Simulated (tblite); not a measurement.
## PBr3: energy and gradient calculation

- system: PBr3 (phosphorus tribromide)
- method: GFN2-xTB, U-SCC (tblite 0.8.0)

The geometry comes from this level: PBE0-D4/def2-TZVP.

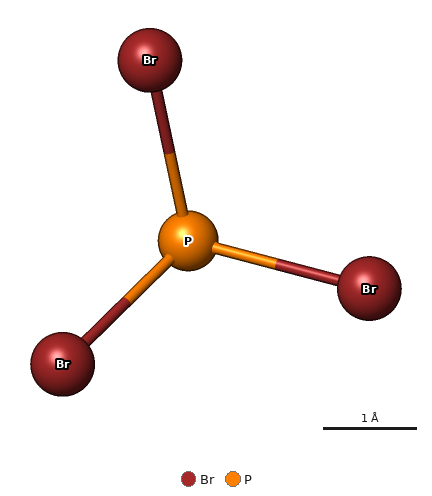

The input geometry (ball-and-stick view, seen on its broad side). Bond lengths as drawn: Br–P 2.22 Å.

## Input file (script.py)
```python
import json
import numpy as np
from ase import Atoms
from ase.units import Bohr
from tblite.ase import TBLite
from ase.units import kJ, mol as mol_
from ase.units import Debye

atoms = Atoms(["Br", "P", "Br", "Br"], positions=Bohr * np.array([
    [-0.353417, 0.871409, 3.662667],
    [-1.186654, -0.765660, -0.114933],
    [2.422912, -2.734207, -0.976421],
    [-0.882842, 2.628439, -2.571275],
]))
start = atoms.get_positions()

atoms.calc = TBLite(
    method="GFN2-xTB",
    charge=0,
    accuracy=0.1,
    spin_polarization=1.0,
    verbosity=0,
)
print(f"Energy: {atoms.get_potential_energy() / (kJ / mol_):.6f} kJ/mol")
print(f"Dipole: {np.linalg.norm(atoms.get_dipole_moment()) / Debye:.4f} D")
for a, q in zip(atoms, atoms.get_charges()):
    print(f"{a.symbol}{a.index + 1} {q:+.4f}")
print("Forces (eV/angstrom):")
for a, F in zip(atoms, atoms.get_forces()):
    print(f"{a.symbol:<2} {F[0]:11.6f} {F[1]:11.6f} {F[2]:11.6f}")
json.dump(dict(energy=atoms.get_potential_energy(), forces=atoms.get_forces().tolist(), dipole=atoms.get_dipole_moment().tolist(), charges=atoms.get_charges().tolist(),
               symbols=atoms.get_chemical_symbols(), start=start.tolist(), final=atoms.positions.tolist()), open("results.json", "w"))
```

Machine: 1 thread of Arm Neoverse V2, 24 GiB of memory available, shared host.

Run as:
```bash
python script.py
```

## What the program printed
```
Energy: -39007.827232 kJ/mol
Dipole: 2.4733 D
Br1 -0.0315
P2 +0.0947
Br3 -0.0316
Br4 -0.0316
Forces (eV/angstrom):
Br    0.030152    0.015030   -0.012043
P    -0.080342   -0.052373   -0.008618
Br    0.018034    0.029987    0.007000
Br    0.032155    0.007357    0.013661
```

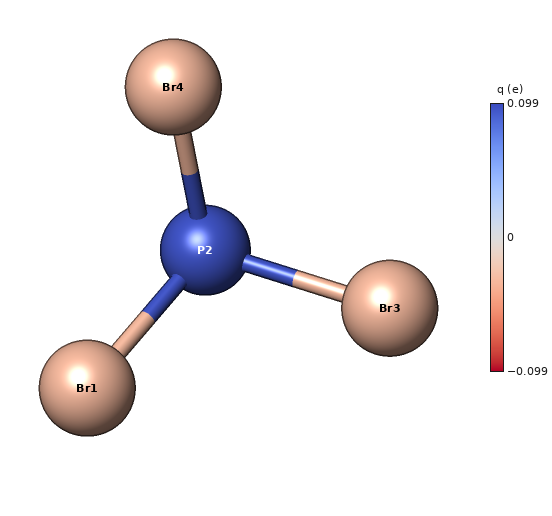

Mulliken charges, as the colour of each atom (ball-and-stick view, seen on its broad side; atoms are numbered from 1 in the order of the input). By element: Br −0.03 and P +0.09 e.

## Key numbers

```json
{"quantity": "outcome", "value": "converged"}
{"quantity": "total energy", "value": "−14.857297 hartree"}
{"quantity": "largest force", "value": "0.096 eV/Å"}
{"quantity": "dipole moment", "value": "2.47 D"}
{"quantity": "peak memory", "value": "0.069 GiB"}
```

Run time: the tblite run behind this (4 atoms in its input) took 0.14 s (wall time) on one thread of Arm Neoverse V2. The machine was shared with other jobs.
